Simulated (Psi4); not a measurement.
Run report: O3, single-point calculation

- system: O3, SMILES O=[O+][O-]
- method: PBE0/cc-pVTZ, RKS (Psi4 1.11)

The geometry comes from this level: PBE0-D4/def2-TZVP.

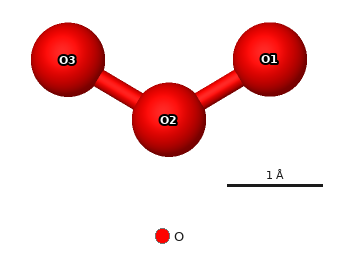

**Figure 1.** The structure as given in the input (ball-and-stick view, seen on its broad side; atoms are numbered from 1 in the order of the input). Bond lengths as drawn: O–O 1.24 Å.

## The input (calc.in)
```
memory 1600 MB

molecule system {
  0 1
  O      0.848700    -0.535900     0.409500
  O     -0.228900    -0.317600    -0.159400
  O     -0.619800     0.853500    -0.250100
  symmetry c1
}

set {
  basis cc-pVTZ
  scf_type df
  damping_percentage 30
}

e, wfn = energy('pbe0', return_wfn=True)
```

Run on 1 thread of Intel Xeon @ 2.50GHz (Skylake/Cascade Lake), 192 GiB of memory available, shared host.

Launch command:
```bash
psi4 -i calc.in -o calc.out -n 1
```

## What the program printed
```
Psi4 1.11 release

   => Loading Basis Set <=

    Name: CC-PVTZ
    Role: ORBITAL
    Keyword: BASIS

         ---------------------------------------------------------
                                   SCF
                              RKS Reference
                        1 Threads,   1525 MiB Core
         ---------------------------------------------------------

  ==> Geometry <==

    Molecular point group: c1
    Full point group: Cs

    Geometry (in Angstrom), charge = 0, multiplicity = 1:

       Center              X                  Y                   Z               Mass
    ------------   -----------------  -----------------  -----------------  -----------------
         O            0.941013495675    -0.538204748174     0.000000000000    15.994914619570
         O           -0.277369937099    -0.318965904124    -0.000000000000    15.994914619570
         O           -0.663643558576     0.857170652298     0.000000000000    15.994914619570

  Running in c1 symmetry.

  Rotational constants: A =      3.93245  B =      0.46614  C =      0.41674 [cm^-1]
  Rotational constants: A = 117891.98564  B =  13974.45955  C =  12493.52542 [MHz]
  Nuclear repulsion =   70.641648328371076

  Charge       = 0
  Multiplicity = 1
  Electrons    = 24
  Nalpha       = 12
  Nbeta        = 12

  ==> Algorithm <==

  SCF Algorithm Type is DF.
  DIIS enabled.
  MOM disabled.
  Fractional occupation disabled.
  Guess Type is SAD.
  Energy threshold   = 1.00e-06
  Density threshold  = 1.00e-06
  Integral threshold = 1.00e-12

  ==> Primary Basis <==

  Basis Set: CC-PVTZ
    Blend: CC-PVTZ
    Number of shells: 30
    Number of basis functions: 90
    Number of Cartesian functions: 105
    Spherical Harmonics?: true
    Max angular momentum: 3

  ==> DFT Potential <==

   => LibXC <=

    Version 7.1.2

   => Composite Functional: PBE0 <=

    PBE0 Hyb-GGA Exchange-Correlation Functional

    Deriv               =              1
    GGA                 =           TRUE
    Meta                =          FALSE

    Exchange Hybrid     =           TRUE
    MP2 Hybrid          =          FALSE

   => Exchange Functionals <=

    0.7500   Perdew, Burke & Ernzerhof

   => Exact (HF) Exchange <=

    0.2500               HF

   => Correlation Functionals <=

    1.0000   Perdew, Burke & Ernzerhof

   => LibXC Density Thresholds  <==

    XC_HYB_GGA_XC_PBEH:  1.00E-15

   => Molecular Quadrature <=

    Radial Scheme          =       TREUTLER
    Pruning Scheme         =           NONE
    Nuclear Scheme         =       TREUTLER

    Blocking Scheme        =         OCTREE
    BS radius alpha        =              1
    Pruning alpha          =              1
    Radial Points          =             75
    Spherical Points       =            302
    Total Points           =          63631
    Total Blocks           =            540
    Max Points             =            256
    Max Functions          =             90
    Weights Tolerance      =       1.00E-15

   => Loading Basis Set <=

    Name: (CC-PVTZ AUX)
    Role: JKFIT
    Keyword: DF_BASIS_SCF

  ==> Integral Setup <==

  DFHelper Memory: AOs need 0.016 GiB; user supplied 0.970 GiB.
  SCF_SUBTYPE=INCORE selected. In-core MEM_DF algorithm will be used.
  Using in-core AOs.

  ==> MemDFJK: Density-Fitted J/K Matrices <==

    J tasked:                   Yes
    K tasked:                   Yes
    wK tasked:                   No
    Memory [MiB]:               993
    Algorithm:                 Core
    Schwarz Cutoff:           1E-12
    Mask sparsity (%):       0.0000
    Fitting Condition:        1E-10

   => Auxiliary Basis Set <=

  Basis Set: (CC-PVTZ AUX)
    Blend: CC-PVTZ-JKFIT
    Number of shells: 75
    Number of basis functions: 237
    Number of Cartesian functions: 288
    Spherical Harmonics?: true
    Max angular momentum: 4

  Cached 100.0% of DFT collocation blocks in 0.148 [GiB].

  Minimum eigenvalue in the overlap matrix is 3.5850535878E-03.
  Reciprocal condition number of the overlap matrix is 8.3008840245E-04.
    Using symmetric orthogonalization.

  ==> Pre-Iterations <==

  SCF Guess: Superposition of Atomic Densities via on-the-fly atomic UHF (no occupation information).

   -------------------------
    Irrep   Nso     Nmo
   -------------------------
     A         90      90
   -------------------------
    Total      90      90
   -------------------------

  ==> Iterations <==

                           Total Energy        Delta E     RMS |[F,P]|

   @DF-RKS iter SAD:  -225.03221497705587   -2.25032e+02   0.00000e+00
   @DF-RKS iter   1:  -225.13650103275094   -1.04286e-01   7.14577e-03 DIIS/ADIIS
   @DF-RKS iter   2:  -224.81473878927508    3.21762e-01   1.35030e-02 DIIS/ADIIS/DAMP=30%
   @DF-RKS iter   3:  -225.41528156635457   -6.00543e-01   1.53994e-03 DIIS/ADIIS/DAMP=30%
   @DF-RKS iter   4:  -225.18109730552956    2.34184e-01   2.75520e-03 DIIS/ADIIS/DAMP=30%
   @DF-RKS iter   5:  -225.28317227064124   -1.02075e-01   1.50851e-03 DIIS/ADIIS/DAMP=30%
   @DF-RKS iter   6:  -225.26530059874662    1.78717e-02   1.08124e-03 DIIS/ADIIS/DAMP=30%
   @DF-RKS iter   7:  -225.27552305348971   -1.02225e-02   2.94518e-04 DIIS/ADIIS/DAMP=30%
   @DF-RKS iter   8:  -225.26946576972466    6.05728e-03   1.97212e-04 DIIS/ADIIS/DAMP=30%
   @DF-RKS iter   9:  -225.26791689590962    1.54887e-03   1.54025e-04 DIIS/ADIIS/DAMP=30%
   @DF-RKS iter  10:  -225.26751284907130    4.04047e-04   6.02335e-05 DIIS/DAMP=30%
   @DF-RKS iter  11:  -225.26694732496185    5.65524e-04   2.48068e-05 DIIS/DAMP=30%
   @DF-RKS iter  12:  -225.26590083771768    1.04649e-03   1.90309e-05 DIIS/DAMP=30%
   @DF-RKS iter  13:  -225.26575434984449    1.46488e-04   6.21494e-06 DIIS/DAMP=30%
   @DF-RKS iter  14:  -225.26552522345730    2.29126e-04   4.33696e-06 DIIS/DAMP=30%
   @DF-RKS iter  15:  -225.26545531259529    6.99109e-05   2.65812e-06 DIIS/DAMP=30%
   @DF-RKS iter  16:  -225.26544366148579    1.16511e-05   6.97603e-07 DIIS/DAMP=30%
   @DF-RKS iter  17:  -225.26540884037570    3.48211e-05   6.80217e-07 DIIS/DAMP=30%
   @DF-RKS iter  18:  -225.26540616606351    2.67431e-06   4.26547e-07 DIIS/DAMP=30%
   @DF-RKS iter  19:  -225.26540730581934   -1.13976e-06   5.11016e-08 DIIS/DAMP=30%
   @DF-RKS iter  20:  -225.26540051767122    6.78815e-06   2.06007e-07 DIIS/DAMP=30%
   @DF-RKS iter  21:  -225.26540251196610   -1.99429e-06   8.66140e-08 DIIS/DAMP=30%
   @DF-RKS iter  22:  -225.26540177502596    7.36940e-07   6.27392e-08 DIIS/DAMP=30%
  Energy and wave function converged.

  ==> Post-Iterations <==

   Electrons on quadrature grid:
      Ntotal   =   24.0000033241 ; deviation = 3.324e-06

    Orbital Energies [Eh]
    ---------------------

    Doubly Occupied:

       1A    -19.517327     2A    -19.323911     3A    -19.323893
       4A     -1.425631     5A     -1.144173     6A     -0.800583
       7A     -0.633130     8A     -0.621836     9A     -0.614129
      10A     -0.378044    11A     -0.363736    12A     -0.350075

    Virtual:

      13A     -0.171981    14A      0.117070    15A      0.204550
      16A      0.462914    17A      0.498797    18A      0.504750
      19A      0.555271    20A      0.580135    21A      0.592705
      22A      0.621033    23A      0.657406    24A      0.704965
      25A      0.708744    26A      1.087477    27A      1.150172
      28A      1.180824    29A      1.187760    30A      1.243944
      31A      1.476672    32A      1.497259    33A      1.532457
      34A      1.555035    35A      1.820588    36A      1.961243
      37A      2.065877    38A      2.104208    39A      2.148328
      40A      2.225913    41A      2.231696    42A      2.443558
      43A      3.370642    44A      3.499779    45A      3.548203
      46A      3.625594    47A      3.647609    48A      3.739078
      49A      3.812798    50A      4.457068    51A      4.477448
      52A      4.489406    53A      4.524746    54A      4.604290
      55A      4.646814    56A      4.685835    57A      4.830960
      58A      4.890679    59A      5.075186    60A      5.077345
      61A      5.091408    62A      5.096327    63A      5.204343
      64A      5.408481    65A      5.461858    66A      5.692888
      67A      5.799323    68A      5.977329    69A      6.038783
      70A      6.081293    71A      6.139472    72A      6.155190
      73A      6.212123    74A      6.278633    75A      6.315786
      76A      6.388271    77A      6.389934    78A      6.417351
      79A      6.528610    80A      6.591799    81A      6.687807
      82A      6.737903    83A      7.036802    84A      7.126453
      85A      7.165900    86A      7.325209    87A      7.723844
      88A      7.732117    89A     10.517678    90A     12.615816

    Final Occupation by Irrep:
              A
    DOCC [    12 ]
    NA   [    12 ]
    NB   [    12 ]

  @DF-RKS Final Energy:  -225.26540177502596

   => Energetics <=

    Nuclear Repulsion Energy =             70.6416483283710761
    One-Electron Energy =                -449.1182481759327629
    Two-Electron Energy =                 172.4206311228007849
    DFT Exchange-Correlation Energy =     -19.2094330502650230
    Empirical Dispersion Energy =           0.0000000000000000
    VV10 Nonlocal Energy =                  0.0000000000000000
    Total Energy =                       -225.2654017750259641

Computation Completed

Properties will be evaluated at   0.000000,   0.000000,   0.000000 [a0]

Properties computed using the SCF density matrix

 Multipole Moments:

 ------------------------------------------------------------------------------------
     Multipole            Electronic (a.u.)      Nuclear  (a.u.)        Total (a.u.)
 ------------------------------------------------------------------------------------

 L = 1.  Multiply by 2.5417464519 to convert [e a0] to [Debye]
 Dipole X            :         -0.1717347            0.0000000           -0.1717347
 Dipole Y            :         -0.1974691            0.0000000           -0.1974691
 Dipole Z            :          0.0000000            0.0000000            0.0000000
 Magnitude           :                                                    0.2616999

 ------------------------------------------------------------------------------------

	total time  =          7 seconds =       0.12 minutes

    Psi4 run time: 0:00:07.26
```

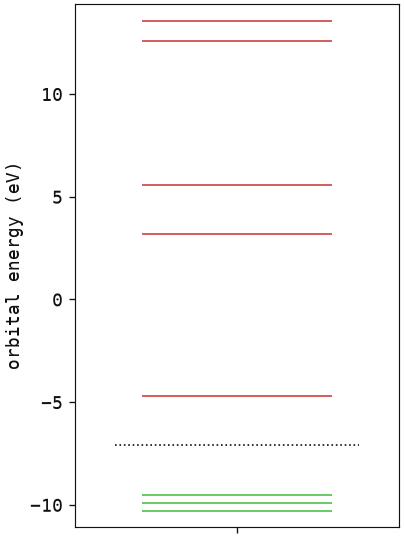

**Figure 2.** Orbital energies near the frontier; the dotted line parts filled from empty levels, and levels within 0.02 eV of each other stand side by side. Highest filled −9.53 eV, lowest empty −4.68 eV, 4.85 eV apart.

## Summary

```json
{"quantity": "outcome", "value": "converged"}
{"quantity": "total energy", "value": "−225.265402 hartree"}
{"quantity": "basis functions", "value": "90"}
{"quantity": "HOMO", "value": "−9.53 eV"}
{"quantity": "LUMO", "value": "−4.68 eV"}
{"quantity": "dipole moment", "value": "0.67 D"}
{"quantity": "wall time", "value": "9 s"}
{"quantity": "peak memory", "value": "0.37 GiB"}
```
